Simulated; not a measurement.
**FGaGeO₂ (SMILES [O]=[Ge]([F])[O][Ga]): density, localisation and related maps**

Input file:

```
basis:
  gaussian:
    orbitals: def2-TZVPD
crystal:
  periodic: [false, false, false]
  atoms:
    - {symbol: F, position_ang: [0.151270, -1.046299, 1.617325]}
    - {symbol: Ga, position_ang: [-1.236689, -2.736082, -0.546588]}
    - {symbol: Ge, position_ang: [-1.292346, -0.065960, 1.253762]}
    - {symbol: O, position_ang: [-1.609811, 1.360101, 2.006695]}
    - {symbol: O, position_ang: [-2.006664, -1.081920, 0.040621]}
hamiltonian:
  xc: {name: PBE0}
output:
  forces: true
  orbitals: {seedname: orbitals}
```

Command:

```sh
dft run input.yaml --threads 1 --pin off --max-ram 2610MiB --events-out events.jsonl --progress --plain --runs-dir runs
```

Geometry: PBE0-D3(BJ)/pcseg-1.

The calculation used an electronic-structure code, isolated molecule in a Gaussian basis; Kohn-Sham density functional theory, functional PBE0.

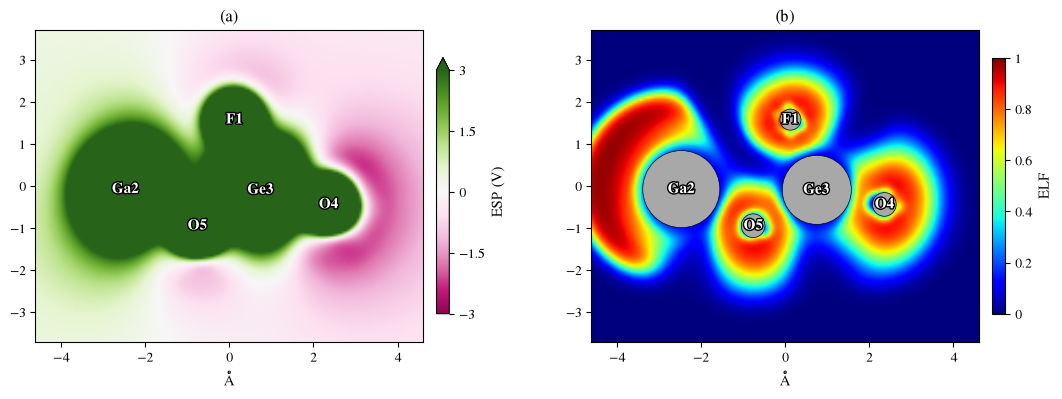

Figure 1. (a) molecular electrostatic potential; (b) ELF on the molecular plane. Grey discs cover the atomic cores in the ELF map.

What does the map show?

Atoms in the plane: F, Ga, Ge and O.
Ge–O (1.64 Å): the ELF peaks at about 0.75 in the valence shell of O, 0.6 Å from its nucleus, and is about 0.30 at the midpoint.
Ge–F (1.78 Å): the ELF peaks at about 0.85 in the valence shell of F, 0.5 Å from its nucleus, and is about 0.25 at the midpoint.
Ga–O (1.92 Å): the ELF peaks at about 0.85 in the valence shell of O, 0.6 Å from its nucleus, and is about 0.25 at the midpoint.
Ge–O (1.74 Å): the ELF peaks at about 0.80 in the valence shell of O, 0.6 Å from its nucleus, and is about 0.35 at the midpoint.
The ELF also peaks beside O5, O4 and F1, away from the bonds: lone-pair regions.
In this plane, outside the dense part of the molecule, the potential is most negative (−2.3 V) near O4.

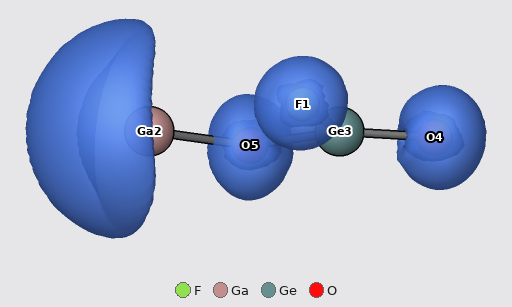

Figure 2. Isosurface of the electron localisation function at 0.75 (blue), seen from one side. Core shells and regions of very low density are left out.

Describe the localisation domains.

The surface consists of one lobe on Ga, pointing away from the bonds (lone pairs), one region wrapped around F (its valence shell) and two regions wrapped around O (the valence shell of each).

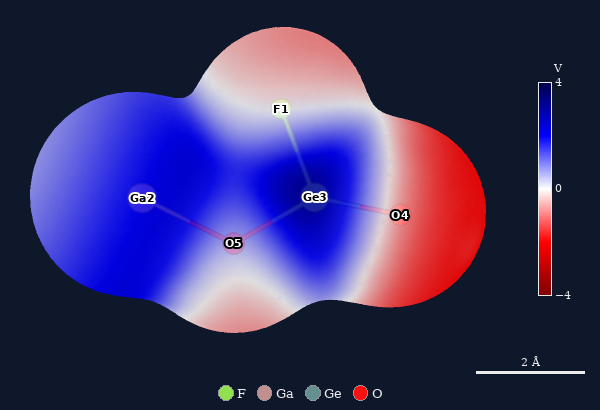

Figure 3. The electrostatic potential painted on the density surface at 0.002 e/bohr³, seen at a tilt; the colour scale runs from red (negative) to blue (positive).

Describe the electrostatic potential map.

The most negative region (about −1.9 V) lies over O4, the most positive (about +3.0 V) over Ge3. O4 is a likely acceptor of a hydrogen bond.

What dipole moment does the calculation give?

Its dipole moment is 5.44 D.

Run time: the run behind this (5 atoms in its input) took 42 s (wall time) on one thread of AMD EPYC (Zen 3). The host was shared, so the time is rough. The program was a development build.
